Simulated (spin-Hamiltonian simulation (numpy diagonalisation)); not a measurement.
# Which parameter changed? EPR of a boron centre

Both are simulated powder spectra of a spin-1/2 centre with a boron nucleus at 9.5 GHz, from spin Hamiltonians that differ in one respect. Spectrum 1 has spin S = 1/2; g = 2.0151, 2.0253 and 2.0174 along x, y and z; A⊥(¹¹B) = 97.7 MHz and A∥(¹¹B) = 163 MHz.

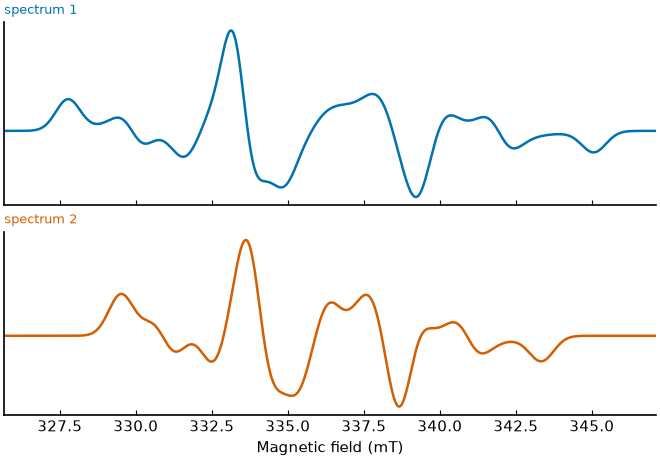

**Which parameter differs in spectrum 2?**

The hyperfine coupling to ¹¹B was multiplied by 0.80: A⊥(¹¹B) = 97.7 MHz and A∥(¹¹B) = 163 MHz before, A⊥(¹¹B) = 78.2 MHz and A∥(¹¹B) = 130 MHz after. The splitting of the lines changes in the same proportion, while their centre stays near the field that g sets.
